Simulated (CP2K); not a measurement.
# PM3 run of [SF3]+ (SMILES F[S+](F)F)

Aim: the vertical ionisation energy of [SF3]+ at PM3, from 2 runs. 

The calculation is run with CP2K 2026.2.

3 further runs of the same task are left out: 3 that didn't finish.

### Step 1. Starting point

[SF3]+: 4 atoms, total charge +1, spin state singlet. As SMILES, `F[S+](F)F`. The coordinates come from a PBE0-D4/def2-TZVP relaxation.

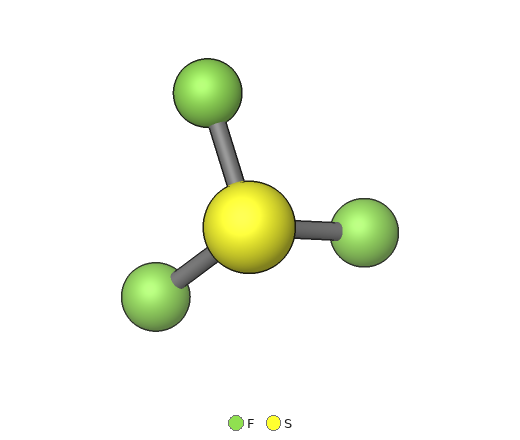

Viewed from a chosen angle; fluorine green, sulfur yellow.

### Step 2. A single-point energy at PM3

The input, qs.inp:

```
&GLOBAL
    PROJECT qs
    RUN_TYPE ENERGY
    PRINT_LEVEL MEDIUM
&END GLOBAL
&FORCE_EVAL
    METHOD QUICKSTEP
    &DFT
        CHARGE 1
        ! Quickstep
        &QS
            METHOD PM3
            EPS_DEFAULT 1.0E-10
            &SE
                &COULOMB
                    CUTOFF [angstrom] 50
                    RC_RANGE [angstrom] 0
                &END COULOMB
                &EXCHANGE
                    CUTOFF [angstrom] 50
                    RC_RANGE [angstrom] 0
                &END EXCHANGE
            &END SE
        &END QS
        ! isolated system
        &POISSON
            PERIODIC NONE
            POISSON_SOLVER ANALYTIC
        &END POISSON
        ! SCF settings
        &SCF
            SCF_GUESS ATOMIC
            EPS_SCF 1.0E-07
            MAX_SCF 30
            &OT
                MINIMIZER CG
                PRECONDITIONER FULL_ALL
            &END OT
            &OUTER_SCF
                EPS_SCF 1.0E-07
                MAX_SCF 10
            &END OUTER_SCF
        &END SCF
        ! extra output
        &PRINT
            &MOMENTS
                PERIODIC F
                REFERENCE COM
                MAX_MOMENT 1
            &END MOMENTS
            &MO_CUBES
                NLUMO 3
                NHOMO -1
                WRITE_CUBE F
            &END MO_CUBES
            &HIRSHFELD OFF
            &END HIRSHFELD
        &END PRINT
    &END DFT
    &SUBSYS
        &CELL
            ABC 17.2 18.3 17.8
            PERIODIC NONE
        &END CELL
        &COORD
            F      0.623020     0.191030     1.167760
            S      0.432770    -0.058560    -0.301740
            F     -0.545420    -1.197460    -0.238600
            F     -0.510370     1.064990    -0.627420
        &END COORD
        &TOPOLOGY
            &CENTER_COORDINATES
            &END CENTER_COORDINATES
        &END TOPOLOGY
    &END SUBSYS
&END FORCE_EVAL
```

Launch:

```sh
$ OMP_NUM_THREADS=1 cp2k.psmp -i qs.inp -o qs.out
```

Log:

```text
CP2K| version string:                                       CP2K version 2026.2
[...]
 GLOBAL| Method name                                                        CP2K
[...]
 GLOBAL| Run type                                                         ENERGY
[...]
                             - Atoms:                                          4
[...]
                             - Spherical basis functions:                     16
[...]
 Number of electrons:                                                         26
[...]
     1 OT CG       0.15E+00    0.0     0.31224703       -52.8502594727 -5.29E+01
[...]
     3 OT CG       0.35E+00    0.0     0.00000006       -55.0793372096 -1.40E-12
  *** SCF run converged in     3 steps ***
  Core-core repulsion energy [eV]:                           1672.27061087093989
  Core Hamiltonian energy [eV]:                             -2554.28041224067510
  Two-electron integral energy [eV]:                        -1233.55037200901415
  Electronic energy [eV]:                                   -3171.05559824518195
  Total energy [eV]:                                        -1498.78498737424252
  Atomic reference energy [eV]:                              1501.34206638590626
  Heat of formation [kcal/mol]:                                58.96764753041708
[...]
 SE_DIPOLE| Moment [Debye]         -1.79252087       0.24255179       1.24978741
 SE_DIPOLE| Derivative [a.u.]       0.00000000       0.00000000       0.00000000
 *** WARNING in qs_scf_post_se.F:140 :: Printing of MO cube files not ***
 *** implemented for Semi-Empirical method.                           ***
 ENERGY| Total FORCE_EVAL ( QS ) energy [hartree]            -55.079337209567385
[...]
```

Wall time 0.58 s (1 thread of Arm Neoverse V1, shared host).

### Step 3. Doublet [SF3]2+ at the same level

The input, calc.inp:

```
&FORCE_EVAL
  METHOD QUICKSTEP
  &DFT
    CHARGE 2
    MULTIPLICITY 2
    UKS T
    &QS
      METHOD PM3
      EPS_DEFAULT 1.0E-10
      &SE
        &COULOMB
          CUTOFF [angstrom] 50
          RC_RANGE [angstrom] 0
        &END
        &EXCHANGE
          CUTOFF [angstrom] 50
          RC_RANGE [angstrom] 0
        &END
      &END
    &END
    &POISSON
      PERIODIC NONE
      POISSON_SOLVER ANALYTIC
    &END
    &SCF
      SCF_GUESS ATOMIC
      EPS_SCF 1.0E-07
      MAX_SCF 30
      &OT
        MINIMIZER CG
        PRECONDITIONER FULL_ALL
      &END
      &OUTER_SCF
        EPS_SCF 1.0E-07
        MAX_SCF 10
      &END
    &END
    &PRINT
      &MOMENTS
        PERIODIC F
        REFERENCE COM
        MAX_MOMENT 1
      &END
      &MO_CUBES
        NLUMO 3
        NHOMO -1
        WRITE_CUBE F
      &END
      &HIRSHFELD OFF
      &END
    &END
  &END
  &SUBSYS
    &CELL
      ABC 17.2 18.3 17.8
      PERIODIC NONE
    &END
    &COORD
      F      0.623020     0.191030     1.167760
      S      0.432770    -0.058560    -0.301740
      F     -0.545420    -1.197460    -0.238600
      F     -0.510370     1.064990    -0.627420
    &END
    &TOPOLOGY
      &CENTER_COORDINATES
      &END
    &END
  &END
&END

&GLOBAL
  PROJECT calc
  RUN_TYPE ENERGY
  PRINT_LEVEL MEDIUM
&END
```

Launch:

```sh
$ OMP_NUM_THREADS=1 cp2k.psmp -i calc.inp > calc.out 2>&1
```

Log:

```text
CP2K| version string:                                       CP2K version 2026.2
[...]
 GLOBAL| Method name                                                        CP2K
[...]
 GLOBAL| Run type                                                         ENERGY
[...]
                             - Atoms:                                          4
[...]
                             - Spherical basis functions:                     16
[...]
 Number of electrons:                                                         13
[...]
     1 OT CG       0.15E+00    0.0     0.18609248       -51.9670646876 -5.20E+01
[...]
     5 OT CG       0.77E+00    0.0     0.00000009       -54.4154140762 -4.36E-11
  *** SCF run converged in     5 steps ***
  Core-core repulsion energy [eV]:                           1672.27061087093989
  Core Hamiltonian energy [eV]:                             -2496.28527343653286
  Two-electron integral energy [eV]:                        -1313.40811515021778
  Electronic energy [eV]:                                   -3152.98933101164221
  Total energy [eV]:                                        -1480.71872014070186
  Atomic reference energy [eV]:                              1501.34206638590626
  Heat of formation [kcal/mol]:                               475.58570022191748
[...]
 SE_DIPOLE| Moment [Debye]         -4.36321404       0.59040363       3.04216125
 SE_DIPOLE| Derivative [a.u.]       0.00000000       0.00000000       0.00000000
 *** WARNING in qs_scf_post_se.F:140 :: Printing of MO cube files not ***
 *** implemented for Semi-Empirical method.                           ***
 ENERGY| Total FORCE_EVAL ( QS ) energy [hartree]            -54.415414076191439
[...]
```

It took 0.91 s on 1 thread of Arm Neoverse V1, shared host.

### Step 4. Outcome

Level: PM3.

```
                                            quantity           value
                        singlet [SF3]+: total energy    -55.07934 Eh
                   singlet [SF3]+: heat of formation   59.0 kcal/mol
                       doublet [SF3]2+: total energy    -54.41541 Eh
                  doublet [SF3]2+: heat of formation  475.6 kcal/mol
vertical ionisation energy (to the doublet dication)       18.066 eV
```

In words: Removing an electron at fixed nuclei costs 18.07 eV (1743 kJ/mol).
